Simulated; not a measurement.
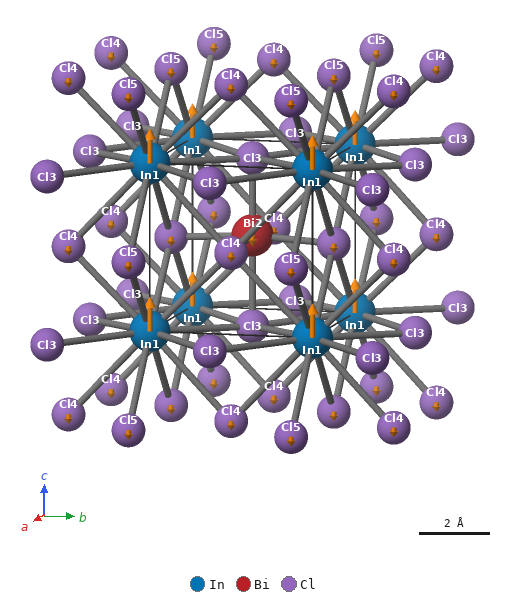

This is a relaxation of crystalline InBiCl3 (built on the tetragonal perovskite type) (coarse preliminary run). The starting structure is drawn; orange arrows show the displacements (the part carried along by the change of the cell is left out), at their true length.

Style: ball-and-stick. Shown: the cell of the calculation, slightly off an axis.

Case: tetragonal perovskite type (P4mm, No. 99).

Level of theory: DFT PBE, scalar-relativistic, plane waves, PAW. Settings: plane-wave cutoff 420 eV; k-point mesh 4 × 4 × 4; occupations gaussian; smearing width 0.1 eV; no spin polarisation; cell and atoms relaxed; force threshold 0.04 eV/Å; at most 70 steps.

Question: Atoms of which element are displaced furthest, and by how much?

Answer: Indium: up to 1.00 Å, against 0.33 Å for bismuth.

Question: Describe the change and its energy.

Answer: The largest move relative to the cell is that of In1, 1.00 Å along +c. By element the largest moves are In 1.00 Å, Bi 0.33 Å, Cl 0.27 Å. Cell: a = b 4.829 → 5.747 Å (+19.0 %), c 4.890 → 5.615 Å (+14.8 %). Volume +62.7 %. Among the contacts that change: In1–Cl4 3.489 → 5.063 Å, In1–Cl3 3.417 → 4.256 Å, Bi2–Cl3 2.249 → 2.794 Å, Bi2–Cl4 2.419 → 2.876 Å. Bond angles that change, for instance: Cl4–Bi2–Cl4 173.0° → 175.6°, Bi2–Cl4–Bi2 173.0° → 175.6°. The space group stays P4mm (No. 99). The energy falls by 967 meV per atom in 9 accepted moves (11 points after the start). The largest force component goes from 4.3 to 0.019 eV/Å. The pressure goes from 32.00 to 0.07 GPa. At 2 points the geometry stayed and the basis and grid were re-selected for the new cell (energy shift of 17.6 meV per atom at most each time).

Limits of the set-up: an odd number of electrons was run without spin polarisation, which fails if the electron would localise.

The PBE cell relaxation behind this (5 atoms in its input) needed 80 s of wall time on one thread of Arm Neoverse V2, with a peak memory of 0.41 GiB. Launch command: `dft run input.yaml --threads 1 --pin off --max-ram 2560MiB --backend cpu --events-out ev --progress --plain --runs-dir out`. The host was shared with other jobs. The program was a development build.
